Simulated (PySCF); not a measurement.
**What a change does: excited-state calculation on Si₂H₄ClF**

System: Si₂H₄ClF, SMILES F[SiH2][SiH2]Cl.
Method of the first run: TDDFT HF/def2-SVPD, vertical, gas phase, core orbitals frozen in the response (PySCF 2.14.0).

The geometry comes from this level: PBE0-D3(BJ)/def2-SVP. Text and figures count atoms from 1; the logs count them from 0 in places.

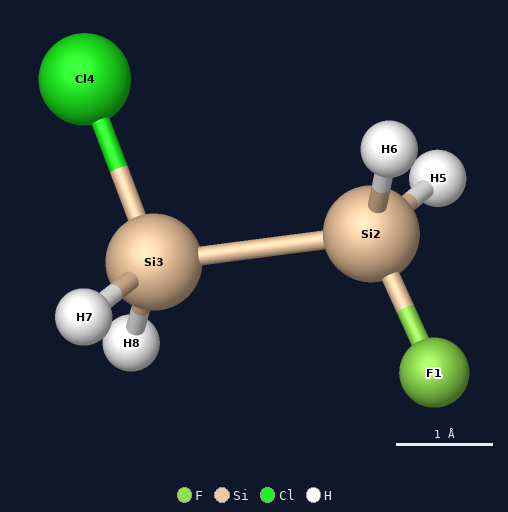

Fig. 1: The structure as given in the input (ball-and-stick view, seen at a tilt; atoms are numbered from 1 in the order of the input). Bond lengths as drawn: Cl–Si 2.08 Å, F–Si 1.63 Å, H–Si 1.49 Å and Si–Si 2.34 Å.

### Input, the first run
```
{"job": {"kind": "uv", "xc": "HF", "basis": "def2-SVPD", "ip": true}, "charge": 0, "multiplicity": 1}
F     -1.824949    -1.297621    -0.693316
Si    -1.172367    -0.032532     0.103917
Si     1.150564    -0.081875    -0.184278
Cl     1.852760     1.584747     0.845049
H     -1.523159    -0.146828     1.548554
H     -1.740804     1.226811    -0.455934
H      1.546340     0.035063    -1.617106
H      1.771491    -1.305397     0.399352
```

The first line tells a small driver script what to run in PySCF; the rest is the geometry in Å.

Launched with:
```bash
OMP_NUM_THREADS=1 python <driver script> task.json out
```

Hardware: 1 CPU thread, shared host.

### Output (the first run)
```
final grid: 68696 points
cycle   1  E = -1138.7610219680  dE = -1.021e-01  |g| = 5.281e-01  |ddm| = 2.844e+00
cycle   2  E = -1138.8252262224  dE = -6.420e-02  |g| = 2.970e-01  |ddm| = 9.878e-01
cycle   3  E = -1138.8421793349  dE = -1.695e-02  |g| = 5.043e-02  |ddm| = 2.858e-01
cycle   4  E = -1138.8431432593  dE = -9.639e-04  |g| = 1.357e-02  |ddm| = 1.437e-01
cycle   5  E = -1138.8432227570  dE = -7.950e-05  |g| = 2.508e-03  |ddm| = 4.246e-02
cycle   6  E = -1138.8432263757  dE = -3.619e-06  |g| = 6.542e-04  |ddm| = 7.645e-03
cycle   7  E = -1138.8432267334  dE = -3.577e-07  |g| = 1.566e-04  |ddm| = 1.946e-03
cycle   8  E = -1138.8432267557  dE = -2.232e-08  |g| = 3.869e-05  |ddm| = 4.836e-04
cycle   9  E = -1138.8432267572  dE = -1.515e-09  |g| = 1.179e-05  |ddm| = 1.258e-04
cycle  10  E = -1138.8432267574  dE = -1.482e-10  |g| = 3.584e-06  |ddm| = 4.075e-05
converged SCF energy = -1138.8432267574

Static polarisability (au): isotropic 63.692, principal 57.172 63.399 70.504

Singlet excitations
state   eV       nm        f      main configurations
  1   6.8729    180.4   0.01765   H->L 0.84
  2   8.1253    152.6   0.04883   H->L+3 0.77, H-1->L 0.08
  3   8.3606    148.3   0.02644   H-1->L 0.59, H-1->L+2 0.10, H->L+3 0.08
  4   8.7511    141.7   0.00877   H->L+1 0.38, H->L+4 0.17, H->L+6 0.15
  5   8.8800    139.6   0.28258   H->L+1 0.33, H->L+2 0.24, H->L+6 0.10
  6   9.0228    137.4   0.02780   H-2->L 0.71, H-2->L+6 0.11
  7   9.2788    133.6   0.18389   H-3->L 0.25, H->L+2 0.21, H->L+4 0.12
  8   9.5878    129.3   0.29828   H->L+6 0.32, H-3->L 0.15, H->L+2 0.12
  9   9.7860    126.7   0.04958   H-1->L+1 0.67
 10   9.9696    124.4   0.00504   H-5->L 0.39, H-1->L+2 0.17

Triplet excitations (Tamm-Dancoff, eV): 5.8163 6.6583 7.7280 7.7647
Vertical ionisation energy (delta-SCF) = 10.2803 eV
```

For the second run the input was changed thus:
```diff
-"xc": "HF"
+"xc": "B3LYP"
```

How does the second run compare with the first run?

The total energies belong to different methods, so their difference says nothing on which is more stable or more accurate. The HOMO goes from −11.28 to −8.20 eV. The LUMO goes from 1.78 to −1.47 eV. The lowest excitation goes from 6.87 to 5.70 eV. The strongest computed line goes from 9.59 to 7.86 eV (the strongest in each run, whichever transition that is). The method changes from HF to B3LYP. The SCF takes 11 iterations against 10.

### Output (the second run)
```
coarse grid: 8440 points
cycle   1  E = -1141.0092683070  dE =  3.852e-02  |g| = 5.399e-01  |ddm| = 3.064e+00
cycle   2  E = -1140.9015183515  dE =  1.077e-01  |g| = 9.677e-01  |ddm| = 1.339e+00
cycle   3  E = -1141.0656130124  dE = -1.641e-01  |g| = 6.241e-02  |ddm| = 7.900e-01
cycle   4  E = -1141.0663743779  dE = -7.614e-04  |g| = 2.937e-02  |ddm| = 1.251e-01
cycle   5  E = -1141.0666181451  dE = -2.438e-04  |g| = 3.759e-03  |ddm| = 4.142e-02
cycle   6  E = -1141.0666222643  dE = -4.119e-06  |g| = 7.528e-04  |ddm| = 7.159e-03
final grid: 68696 points
cycle   7  E = -1141.1946170929  dE = -4.993e-06  |g| = 2.305e-03  |ddm| = 1.900e-02
cycle   8  E = -1141.1946164013  dE =  6.916e-07  |g| = 3.033e-03  |ddm| = 5.819e-03
cycle   9  E = -1141.1946182721  dE = -1.871e-06  |g| = 4.181e-04  |ddm| = 3.107e-03
cycle  10  E = -1141.1946183054  dE = -3.328e-08  |g| = 6.405e-05  |ddm| = 4.922e-04
cycle  11  E = -1141.1946183064  dE = -9.754e-10  |g| = 2.329e-05  |ddm| = 1.104e-04
converged SCF energy = -1141.1946183064

Static polarisability (au): isotropic 70.055, principal 61.343 69.155 79.667

Singlet excitations
state   eV       nm        f      main configurations
  1   5.6960    217.7   0.00699   H->L 0.99
  2   6.4549    192.1   0.00304   H-1->L 0.98
  3   7.1337    173.8   0.00624   H-2->L 0.52, H->L+1 0.45
  4   7.2050    172.1   0.03652   H->L+1 0.49, H-2->L 0.47
  5   7.2987    169.9   0.07929   H-3->L 0.37, H->L+2 0.26, H->L+3 0.18
  6   7.3131    169.5   0.01522   H->L+2 0.59, H->L+3 0.35
  7   7.3889    167.8   0.00985   H-3->L 0.52, H->L+3 0.39
  8   7.8567    157.8   0.13003   H->L+4 0.70, H-1->L+1 0.12
  9   7.9440    156.1   0.10994   H-1->L+1 0.83
 10   8.0108    154.8   0.02074   H-1->L+2 0.91

Triplet excitations (Tamm-Dancoff, eV): 5.1301 6.1896 6.2686 6.7474
Vertical ionisation energy (delta-SCF) = 10.3969 eV
Vertical electron affinity (delta-SCF) = -0.2902 eV
```

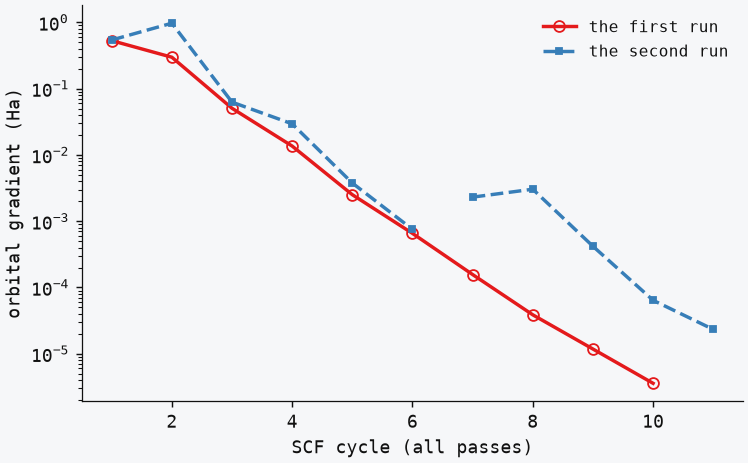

Fig. 2: Convergence of the two runs: orbital gradient against the SCF cycle. A break in a curve parts two SCF passes (coarse and final grid). The first run takes 10 cycles in all, and the second run takes 11.

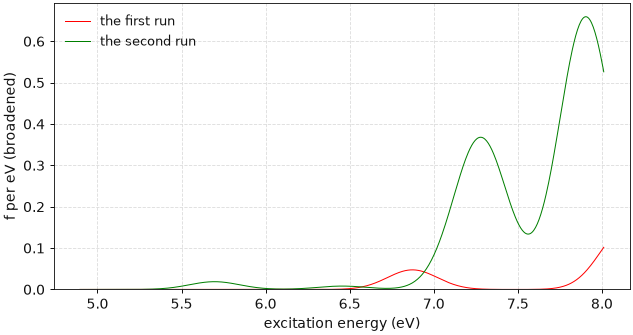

Fig. 3: Absorption of the two runs from their computed states, each broadened by a Gaussian of 0.35 eV full width; the range ends where the shorter list of states ends.

### The two runs side by side

| quantity | the first run | the second run |
| --- | --- | --- |
| outcome | converged | converged |
| total energy (hartree) | −1138.843227 | −1141.194618 |
| HOMO (eV) | −11.28 | −8.20 |
| LUMO (eV) | 1.78 | −1.47 |
| dipole moment (D) | 0.14 | 0.12 |
| lowest excitation (eV) | 6.87 | 5.70 |
| SCF iterations | 10 | 11 |
| strongest computed line (eV) | 9.59 | 7.86 |
| basis functions | 130 | 130 |
| wall time (shared host) | 6 s | 48 s |

Hardware used for the timed runs behind this: one thread of Arm Neoverse V1. The machines were shared with other jobs.
